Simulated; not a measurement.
# Work function of Na(100) under C

LDA in the unnamed code; the work function is that of the covered face.

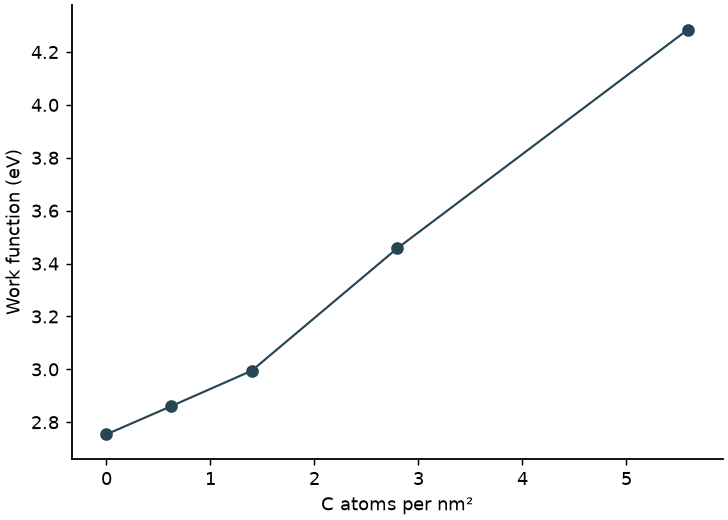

The clean face has 2.75 eV. With C the work function rises to 4.28 eV at 5.6 per nm², the densest layer that was run. C was placed in hollows in every run. Whether layers this dense form on the real surface, or with other sites, isn't tested.

```
C per nm²  work function (eV)
     0.00                2.75
     0.62                2.86
     1.40                2.99
     2.79                3.46
     5.59                4.28
```

Values given without a source come from calculations.

Wall times in the study that this comes from, which may hold more runs than are used here (unnamed code, LDA, cutoff 420 eV), all on 4 threads of Arm Neoverse V2, shared host:

| run | formula | atoms | k-mesh | wall time |
| --- | --- | --- | --- | --- |
| relaxation of atoms | Na | 5 | 7×7×1 | 12 s |
| relaxation of atoms | Na45C | 46 | 3×3×1 | 14 min |
| relaxation of atoms and DOS | Na20C | 21 | 4×4×1 | 3.3 min |
| relaxation of atoms and DOS | Na10C | 22 | 4×4×1 | 2.8 min |
| relaxation of atoms | Na5C | 6 | 7×7×1 | 23 s |
